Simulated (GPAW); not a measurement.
# 1T-TiS2 monolayer in an electric field, part 2 of 2

Wanted: the out-of-plane polarisability of 1T-TiS2 monolayer.

GPAW 26.7.0; GPAW, PAW setups; layer in a repeated cell with vacuum, relaxation of atoms and in-plane cell (the session's first sound run).

So far, dipole along the normal (e·Å): step 2 (relaxing the atoms) -1.9e-4; step 3 (the slab's potential) 4.5e-4; step 4 (field on) -0.0536; step 5 (In a field) -0.0268.

## 8. Field on

Level of this step: GPAW, PAW setups; slab in vacuum (GPAW).

Contents of run.py:

```python
import json
import numpy as np
from ase import Atoms
from gpaw import GPAW, PW
from gpaw.external import ConstantElectricField

slab = Atoms(
    ['S', 'Ti', 'S'],
    positions=[
        [1.70414, 0.98388, 9.00000],
        [0.00000, -0.00000, 10.42712],
        [-0.00000, 1.96777, 11.85425]],
    cell=[[3.40828, 0.0, 0.0], [-1.70414, 2.95166, 0.0], [0.0, 0.0, 20.8542]],
    pbc=[True, True, False])

slab.calc = GPAW(mode=PW(400), xc='PBE', kpts={'size': (9, 9, 1), 'gamma': True},
                 occupations={'name': 'fermi-dirac', 'width': 0.05}, nbands='160%',
                 convergence={'density': 1e-05}, maxiter=200,
                 poissonsolver={'dipolelayer': 'xy'},
                 external=ConstantElectricField(0.1, [0, 0, 1]),
                 symmetry={'tolerance': 1e-3}, txt='slab.txt')
result = {}
energy = slab.get_potential_energy()
fermi = slab.calc.get_fermi_level()
v = slab.calc.get_electrostatic_potential().mean((0, 1)) - fermi
n = slab.calc.get_pseudo_density().mean((0, 1))
L = slab.cell[2, 2]
z = np.arange(len(v)) * L / len(v)
low, high = slab.positions[:, 2].min(), slab.positions[:, 2].max()
below, above = np.interp([low - 6.8, high + 6.8], z, v)
slopes = [np.interp(x, z, np.gradient(v, z)) for x in (low - 6.8, high + 6.8)]
eps = np.array([[slab.calc.get_eigenvalues(k, s) for k in range(len(slab.calc.get_ibz_k_points()))]
                for s in range(slab.calc.get_number_of_spins())]) - fermi
top, bottom = eps[eps < 0].max(), eps[eps > 0].min()
dipole = slab.get_dipole_moment()[2]
print(f'energy {energy:.4f} eV, Fermi level {fermi:.4f} eV, dipole {dipole:.5f} e A')
print(f'potential 6.8 A off the faces, from the Fermi level: lower {below:.4f} eV, upper {above:.4f} eV')
print(f'slope of the potential there: lower {slopes[0]:.5f}, upper {slopes[1]:.5f} eV/A')
print(f'nearest levels on the mesh: {top:.4f} and {bottom:.4f} eV')
print('magnetic moment', round(slab.get_magnetic_moment(), 3))
result.update(energy=energy, fermi=fermi, dipole=dipole, below=below, above=above, slopes=slopes, edges=[top, bottom],
              z=z.tolist(), v=v.tolist(), n=n.tolist(), positions=slab.positions.tolist(),
              forces=slab.get_forces(apply_constraint=False).tolist(), moments=slab.get_magnetic_moments().tolist())
json.dump(result, open('result.json', 'w'))
```

Command:

```
$ OMP_NUM_THREADS=1 OPENBLAS_NUM_THREADS=1 python run.py
```

Output:

```text
energy -18.6676 eV, Fermi level -2.5960 eV, dipole 0.02679 e A
potential 6.8 A off the faces, from the Fermi level: lower 6.0259 eV, upper 5.5440 eV
slope of the potential there: lower -0.00003, upper 0.00003 eV/A
nearest levels on the mesh: -0.5474 and 0.0138 eV
magnetic moment 0.0
```

Elapsed: 66 s, on 1 thread of Arm Neoverse V1, shared host; peak memory 0.25 GiB.

Table of electrostatic potential energy of an electron (without an applied field's), less the Fermi level, planar mean by z:

| z (Å) | electrostatic potential energy of an electron (without an applied field's), less the Fermi level, planar mean (eV) |
| --- | --- |
| 0 | 5.78 |
| 1 | 6.03 |
| 2 | 6.03 |
| 3 | 6.03 |
| 4 | 6.03 |
| 5 | 6.03 |
| 6 | 6.02 |
| 7 | 5.94 |
| 8 | 4.09 |
| 9 | -15.5 |
| 10 | -8.55 |
| 11 | -6.53 |
| 12 | -13.6 |
| 13 | 4.37 |
| 14 | 5.50 |
| 15 | 5.54 |
| 16 | 5.54 |
| 17 | 5.54 |
| 18 | 5.54 |
| 19 | 5.54 |
| 20 | 5.54 |

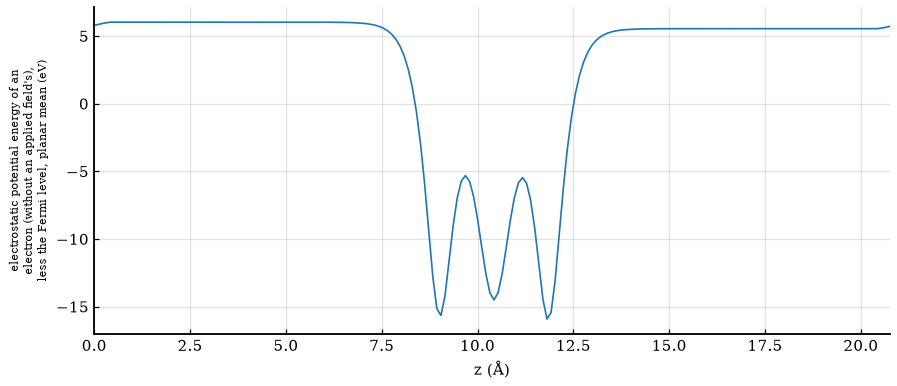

Electrostatic potential energy of an electron (without an applied field's), less the Fermi level, planar mean, plotted against z.

The dipole is now 0.0268 e Å, against 4.5e-4 in the run without a field.

## 9. In a field

run.py, as its differences from that of step 8:

```diff
@@ -19,3 +19,3 @@
                  poissonsolver={'dipolelayer': 'xy'},
-                 external=ConstantElectricField(0.1, [0, 0, 1]),
+                 external=ConstantElectricField(0.2, [0, 0, 1]),
                  symmetry={'tolerance': 1e-3}, txt='slab.txt')
```

Output:

```text
energy -18.6716 eV, Fermi level -2.5970 eV, dipole 0.05359 e A
potential 6.8 A off the faces, from the Fermi level: lower 6.2684 eV, upper 5.3044 eV
slope of the potential there: lower -0.00003, upper 0.00003 eV/A
nearest levels on the mesh: -0.5475 and 0.0137 eV
magnetic moment 0.0
```

It took 62 s on 1 thread; peak memory 0.25 GiB.

The dipole is now 0.0536 e Å, against 4.5e-4 in the run without a field.

## 10. In a field

run.py, as its differences from that of step 9:

```diff
@@ -19,3 +19,3 @@
                  poissonsolver={'dipolelayer': 'xy'},
-                 external=ConstantElectricField(0.2, [0, 0, 1]),
+                 external=ConstantElectricField(0.3, [0, 0, 1]),
                  symmetry={'tolerance': 1e-3}, txt='slab.txt')
```

Output:

```text
energy -18.6783 eV, Fermi level -2.5988 eV, dipole 0.08041 e A
potential 6.8 A off the faces, from the Fermi level: lower 6.5120 eV, upper 5.0657 eV
slope of the potential there: lower -0.00004, upper 0.00002 eV/A
nearest levels on the mesh: -0.5475 and 0.0136 eV
magnetic moment 0.0
```

The job ended after 58 s (1 thread; peak memory 0.25 GiB).

The dipole is now 0.0804 e Å, against 4.5e-4 in the run without a field.

## 11. The series

The members are put on one axis.

This step: induced dipole against applied field (GPAW 26.7.0).

The dipole along the normal by field:

| field (V/Å) | dipole along the normal (e·Å) |
| --- | --- |
| -0.200 | -0.0536 |
| -0.100 | -0.0268 |
| -0.050 | -0.0134 |
| 0.000 | 4.5e-4 |
| 0.050 | 0.0134 |
| 0.100 | 0.0268 |
| 0.200 | 0.0536 |
| 0.300 | 0.0804 |

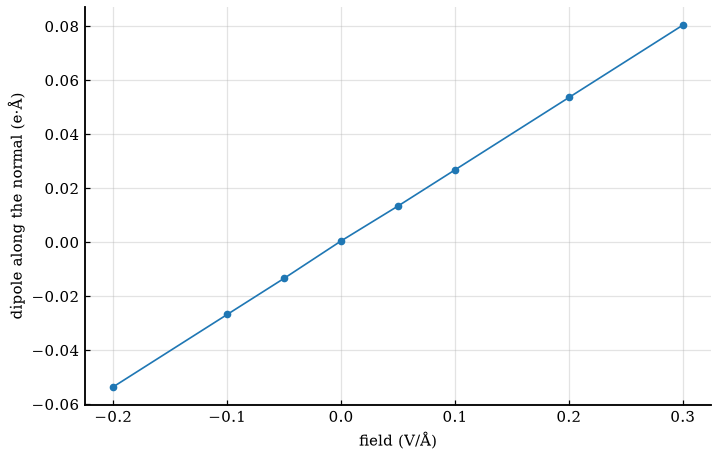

Dipole along the normal, plotted against field.

## 12. Summary of results

| Item | Value |
| --- | --- |
| work function, upper and lower face | 5.780 and 5.788 eV |
| dipole along the normal | 4.5e-4 e Å |
| induced dipole per field | 0.268 e Å per V/Å |
| out-of-plane polarisability per area, α/(ε0 A) | 4.82 Å |

In words: The field induces 0.268 e Å per V/Å, a polarisable thickness α/(ε0 A) of 4.82 Å beside 2.85 Å between the outermost nuclei. A perfect conductor would give the distance between its two image planes; a dielectric of thickness t gives t(1 - 1/ε). The induced dipole is linear in the field over this range. The small printed dipole stands for a step of -8.1 meV from the lower to the upper face, and the probes find -8.1 meV; values this small are near the numerical noise of both. A level lies at the Fermi level, so the layer came out without a gap at this level of theory, however far the next level lies. The runs had no spin polarisation, so a magnetic state, which thin layers of d-metal atoms can have, wasn't tested. The layer's cell and atoms come from the relaxation; spin-orbit coupling and temperature are left out.

[Logs are printed without paths, hosts, clocks, repeated set-up lines and the standing remarks that a program may print on its own settings, such as how far it seeks lower states.]

[Hosts, paths, dates, database ids (printed as entryN), source tags and the programs' standing remarks are cut or masked in the printed files.]
